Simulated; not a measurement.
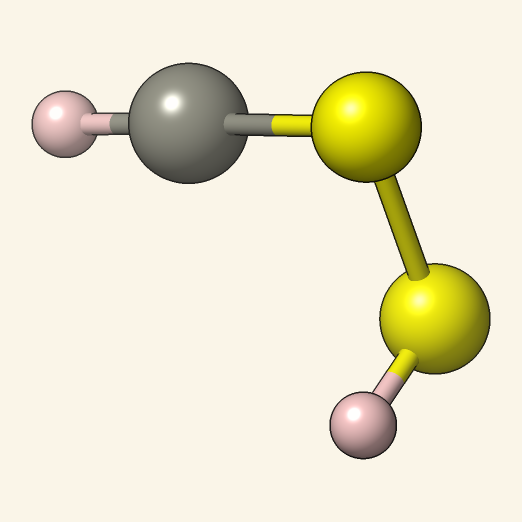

Ball-and-stick drawing of a structure. Colours: sulfur yellow, zinc grey, hydrogen pink.

Which formula does it have?

H2S2Zn, 5 atoms: 2 hydrogen, 2 sulfur and 1 zinc.

Which point group does it belong to?

C1.

Count the bonded pairs by element.

1 S–S, 1 S–Zn, 1 S–H, 1 Zn–H. Sticks follow a distance rule.

The parts below concern this one geometry. Atoms keep their numbers from picture to picture. The geometry was computed by an optimisation with PBE0-D4/def2-TZVP. No frequency run is at hand to confirm it as a minimum.

## Geometry

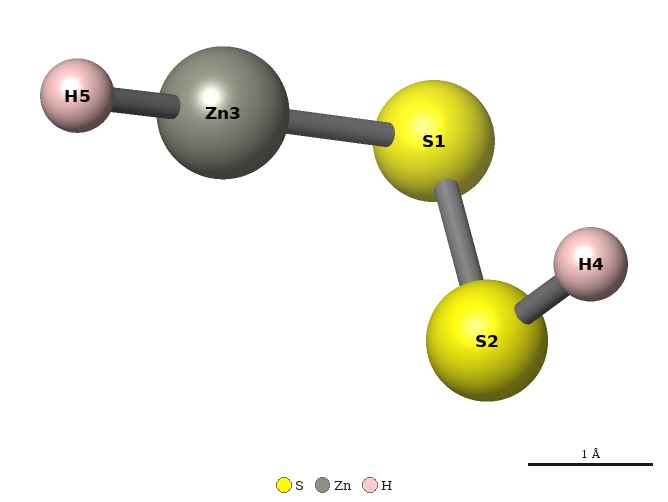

Atoms carry their numbers in the input. No frequency run is at hand to confirm it as a minimum.

What is the geometry at Zn3?

Zn3 has 2 neighbours (S1 at 2.18, H5 at 1.53 Å); the arrangement is linear.

How are the neighbours of atom 1 arranged?

S1 has 2 neighbours (S2 at 2.09, Zn3 at 2.18 Å); the arrangement is bent.

How are the neighbours of atom 2 arranged?

S2 has 2 neighbours (S1 at 2.09, H4 at 1.35 Å); the arrangement is bent.

## Electronic properties

No frequency run is at hand to confirm it as a minimum. Properties computed with RKS PBE0-D4/def2-TZVPP.

What is the HOMO–LUMO gap?

5.77 eV.

Estimate the HOMO energy (Kohn–Sham orbital).

−6.98 eV.

## Charges

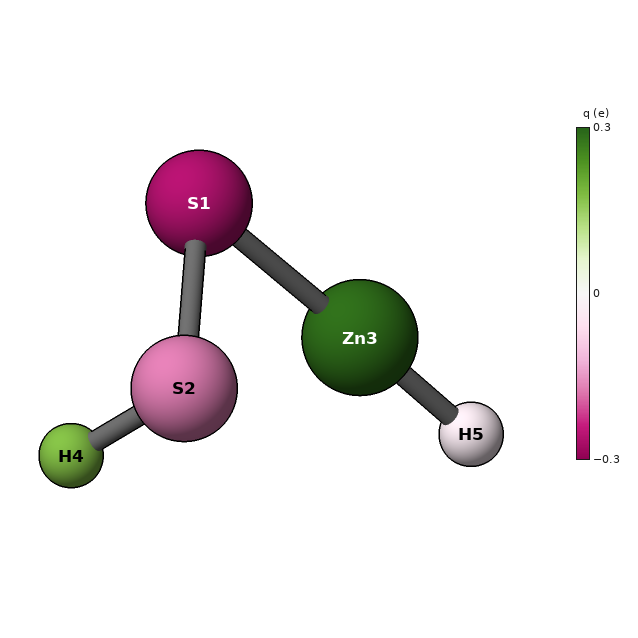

Atoms are coloured by their Mulliken charges. No frequency run is at hand to confirm it as a minimum. Method: RKS PBE0-D4/def2-TZVP.

List the Mulliken charges.

```csv
atom,value (e)
S1,−0.26
S2,−0.17
Zn3,0.28
H4,0.18
H5,−0.03
```

## Dipole moment

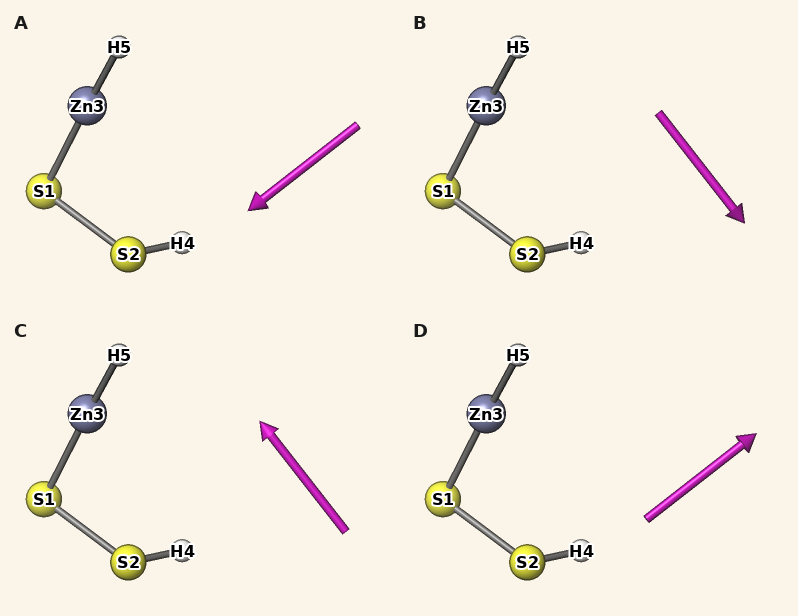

The same molecule four times, each with an arrow. No frequency run is at hand to confirm it as a minimum. Properties computed with RKS PBE0-D4/def2-TZVP.

Which arrow points along the dipole moment, from the negative to the positive end?

D. The dipole moment is 1.12 D; it points from the side of S1 to the side of H5 (the outermost atoms at the two ends).

Mulliken values depend strongly on the basis set and can even reverse the polarity of a bond.

Wall times with 5 atoms in the input: PBE0-D4/def2-TZVPP, 3.2 s; PBE0-D4/def2-TZVP, 21 s. They ran on 2 threads of Arm Neoverse V2. Launch command: `dft run in.yaml --threads 2 --pin off --events-out ev --progress --plain --max-ram 4352MiB`. Each time covers all that its run computed. The hosts were shared, and the program was a development build.
